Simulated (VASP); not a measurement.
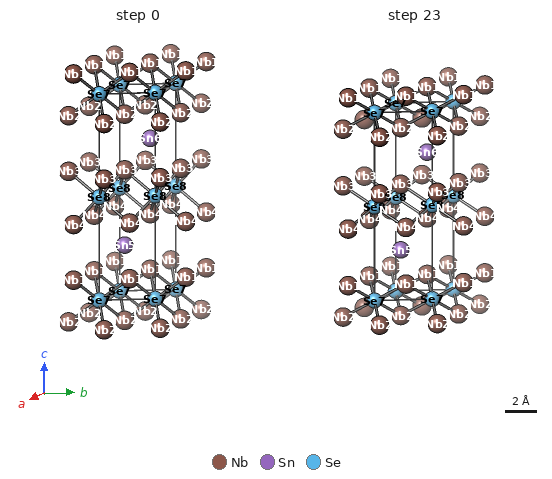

The structure of solid Nb$_{2}$SnSe (a generated structure, set up in P6_3/mmc) before (left) and after (right) a relaxation, at one scale.

Style: ball-and-stick. Shown: the cell of the calculation, slightly off an axis.

The run lets cell and atoms move.

Method: Kohn-Sham DFT of a periodic cell, PBE, VASP PAW PBE potentials, recommended (VASP).

Input
```
PREC = Normal ; ENCUT = 520
EDIFF = 1E-4 ; ISMEAR = 0
SIGMA = 0.15 ; LREAL = False
LASPH = True ; NELM = 60
ALGO = Fast ; ISIF = 3
LWAVE = False ; LCHARG = False
GGA = PE ; IBRION = 2
NSW = 24 ; EDIFFG = -0.08
```

Launched with:
```bash
cat potpaw_PBE.64/Nb_sv/POTCAR potpaw_PBE.64/Sn_d/POTCAR potpaw_PBE.64/Se/POTCAR > POTCAR
mpirun -np 1 vasp_std > vasp.out
```

Q: Summarise the run.

A: The relaxation stopped without meeting its thresholds, so the last structure isn't shown to be converged. The largest moves relative to the cell, 0.20 Å, are those of Nb1, Nb2, Nb3 and Nb4. Nb3 goes along −c. Sn and Se stay in place. The drawn cell changes as follows: a = b 3.750 → 3.862 Å (+3.0 %), c 13.860 → 12.628 Å (−8.9 %); the volume changes by −3.4 %. Near-neighbour distances that change, for instance: Nb1–Se7 2.688 → 2.558 Å, Nb1–Sn5 2.862 → 2.931 Å. Among the angles between lasting bonds that change: Se7–Nb2–Se7 88.4° → 98.0°, Nb1–Se7–Nb2 91.6° → 82.0°, Nb1–Se7–Nb1 88.4° → 98.0°. The space group stays P6_3/mmc (No. 194). After 23 geometry steps the energy has fallen by 0.616 eV per cell of the calculation. Largest force component: 0.83 eV/Å at the start, 0.13 eV/Å at the end. The pressure goes from −4.47 to 0.18 GPa. It ran on 1 thread of Intel(R) Xeon(R) Platinum 8488C (Sapphire Rapids) (shared host).

Limits of the set-up: without a dispersion correction the spacing of layers or molecules that only dispersion holds together is unreliable.

Run time: the PBE cell relaxation behind this (8 atoms in its input) lasted 11 min of wall time on one MPI rank of Intel Xeon Platinum 8488C (Sapphire Rapids). The machine was shared, so the time is rough.
